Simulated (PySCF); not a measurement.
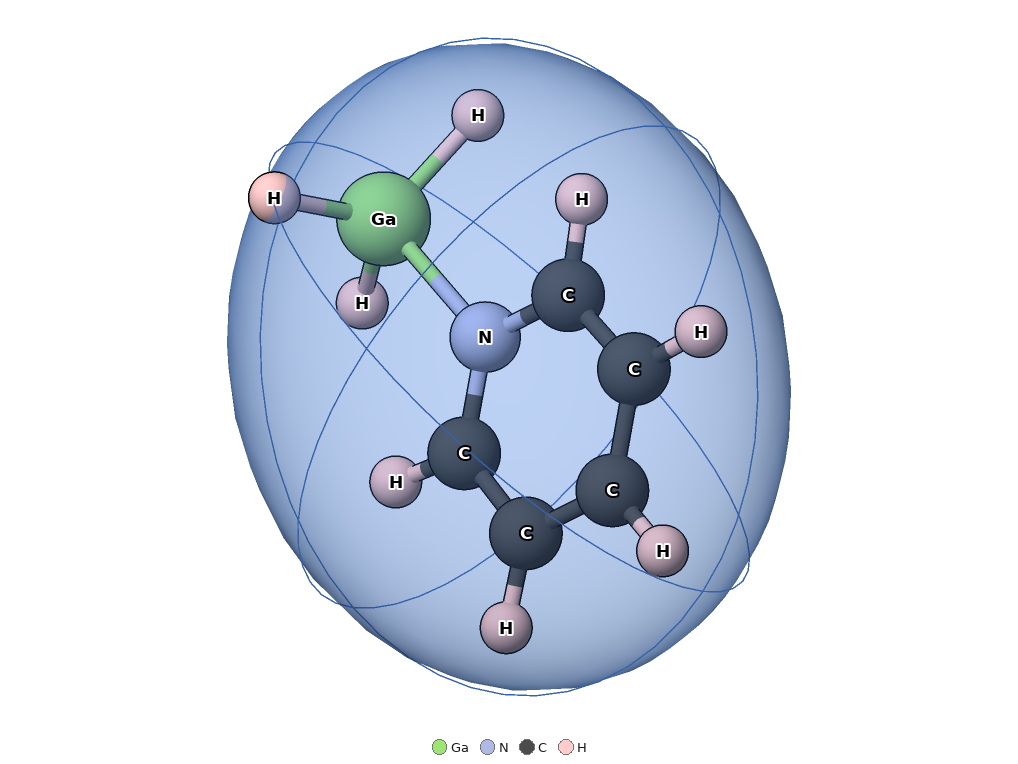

The ellipsoid shows the static dipole polarisability: its half-axes are proportional to the principal values. Computed geometry: PBE0-D3(BJ)/def2-SVP optimisation. No frequency run is at hand to confirm it as a minimum. Level of theory: PBE0/def2-SVPD (PySCF 2.14.0).

Question: How large and how anisotropic is the polarisability?

Answer: Principal values 70.6, 103.4, 120.8 bohr³; mean 98.3 bohr³ (14.56 Å³); anisotropy 44.2 bohr³, so the longest axis is 1.71 times the shortest.

Time and hardware: the TDDFT PBE0/def2-SVPD run behind this (15 atoms in its input) needed 3 min of wall time on one thread of Intel Xeon at 2.5 GHz, with a peak memory of 0.97 GiB. The host was shared with other jobs, which can slow a run.
